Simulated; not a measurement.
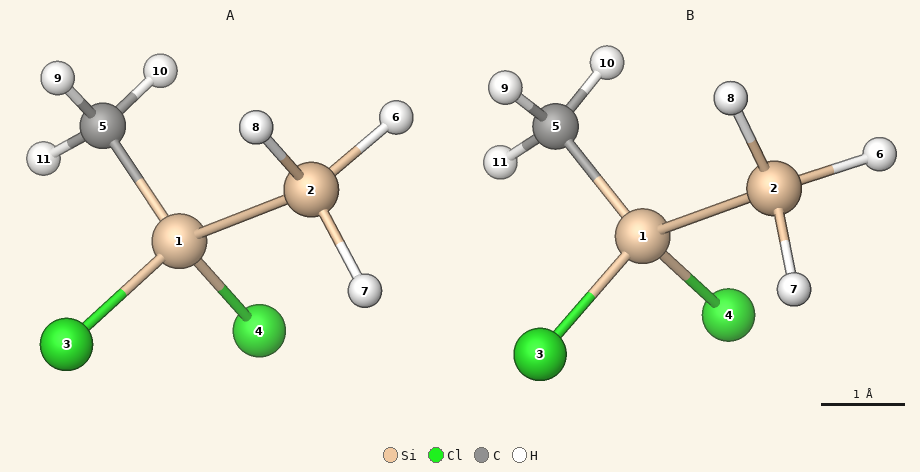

Two geometries of CH6Cl2Si2, drawn at one scale. One is the start of a relaxation, the other its converged end. A ball-and-stick model, seen from a free direction.

Theory: RKS PBE0-D4/def2-TZVP. (force threshold 0.005 eV/Å; at most 200 steps)

### Which geometry has the lower energy?

Structure A is the relaxed one. H6 moves most after the best rigid fit: 0.52 Å. By element the largest moves are H 0.52 Å, Cl 0.24 Å, C 0.09 Å, Si 0.08 Å. Among the contacts that change: Si1–Cl4 2.091 → 2.061 Å, Si1–Si2 2.344 → 2.337 Å, Si1–C5 1.848 → 1.854 Å. Bond angles that change, for instance: Si2–Si1–C5 119.3° → 115.8°, Si1–Si2–H7 106.9° → 109.2°. Among other motions, groups turn about Si1–Si2 by about 25°. After 12 accepted moves (13 points after the start) the energy has fallen by 0.036 eV. Largest force component: 0.59 eV/Å at the start, 0.00058 eV/Å at the end. The line search rejected the trial step at point 5 of the run, counted from 0. The run took about 17 s of wall time on a shared GPU.

Hardware: one NVIDIA H100 GPU, with 4 threads of AMD EPYC 7R13. The host and GPU were shared with other jobs. The program was a development build.
